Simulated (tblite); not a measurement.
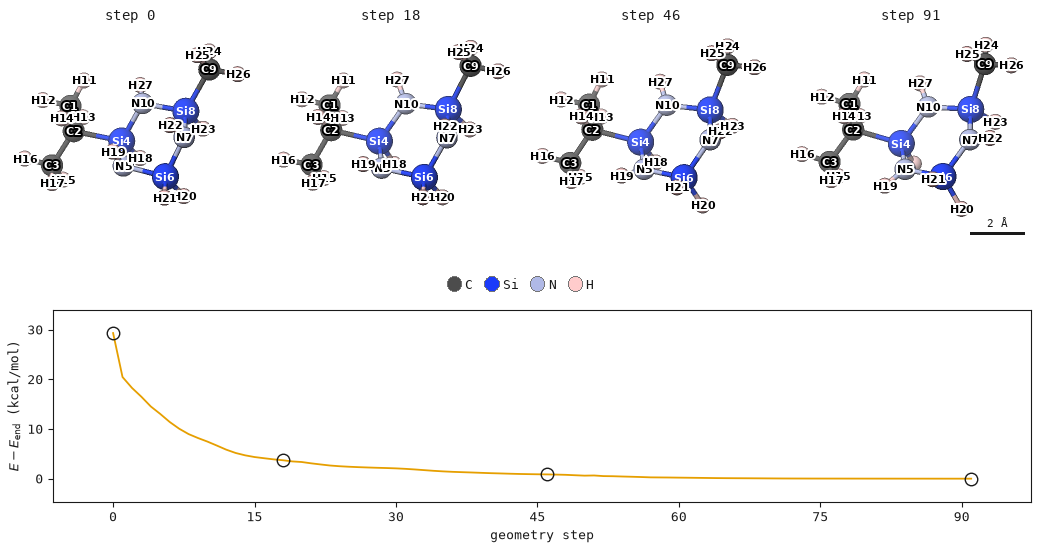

Frames of a relaxation of C$_{4}$H$_{17}$N$_{3}$Si$_{3}$, marked on the history of the run. Style: ball-and-stick. Shown at a tilt.

All numbers below come from GFN2-xTB geometry optimisation, gas phase (tblite 0.8.0). 

Q: Describe the path.

A: The energy falls by 29.3 kcal/mol in 91 geometry steps. The largest move after the best rigid fit is that of H22, 1.61 Å. Largest moves by element: H 1.61 Å, N 0.56 Å, Si 0.35 Å, C 0.28 Å. Among the contacts that change: Si6–Si8 2.763 → 3.115 Å, Si4–Si6 2.767 → 3.090 Å, Si8–C9 1.843 → 1.894 Å, N5–Si6 1.676 → 1.725 Å. Among the angles between lasting bonds that change: Si6–N7–Si8 110.5° → 128.8°, Si4–N5–Si6 111.0° → 127.1°, Si4–N10–Si8 110.7° → 123.2°. From step 0 to 18: H atoms move most (0.61 Å), energy −25.6 kcal/mol. From step 18 to 46: H22 moves most (0.62 Å), energy −2.85 kcal/mol. From step 46 to 91: H22 moves most (0.53 Å), energy −0.86 kcal/mol.

| step | E − E(0), kcal/mol |
| --- | --- |
| 0 | 0.00 |
| 1 | -8.86 |
| 2 | -11.04 |
| 3 | -12.83 |
| 4 | -14.79 |
| 5 | -16.29 |
| 6 | -17.90 |
| 7 | -19.25 |
| 8 | -20.34 |
| 9 | -21.14 |
| 10 | -21.85 |
| 14 | -24.62 |
| 19 | -25.84 |
| 23 | -26.67 |
| 27 | -27.07 |
| 31 | -27.34 |
| 36 | -27.94 |
| 40 | -28.21 |
| 44 | -28.41 |
| 48 | -28.55 |
| 53 | -28.83 |
| 57 | -29.06 |
| 61 | -29.13 |
| 65 | -29.22 |
| 70 | -29.27 |
| 74 | -29.30 |
| 78 | -29.30 |
| 82 | -29.31 |
| 87 | -29.32 |
| 91 | -29.32 |

The GFN2-xTB geometry optimisation behind this (27 atoms in its input) needed 5.6 s (wall time) on one thread of Intel Xeon at 2.5 GHz, with a peak memory of 0.18 GiB. The host was shared with other jobs, which can slow a run.
